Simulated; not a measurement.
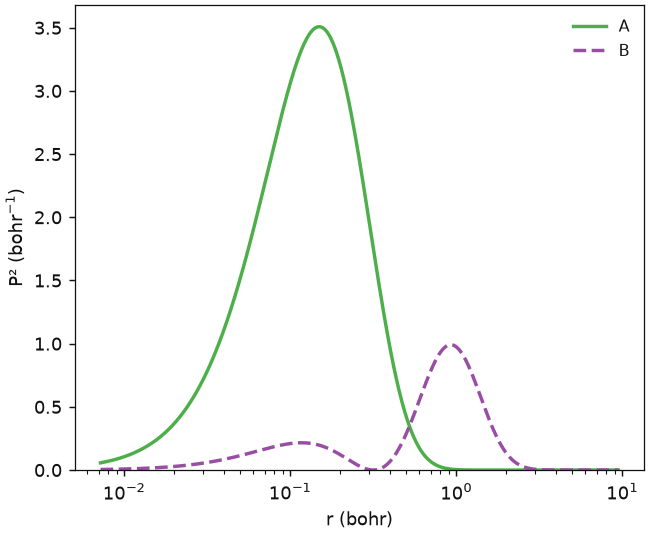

N³⁺ (Z = 7, 4 electrons) in the configuration [He] 2s2. Computed with the in-house radial solver: non-relativistic Kohn-Sham, exchange-only LDA, spin-unpolarised, spherical densities, point nucleus.

The plot shows the radial probability densities P² of 1s and 2s.

Which curve belongs to which orbital?

Answer. A is 1s; B is 2s. 1s: outer maximum at 0.149 bohr, ⟨r⟩ = 0.231 bohr, 0 nodes, eigenvalue −444.8 eV; 2s: outer maximum at 0.927 bohr, ⟨r⟩ = 1.11 bohr, 1 node, eigenvalue −66.1 eV.

The run behind this took 0.77 s of wall time on one thread (processor not recorded).
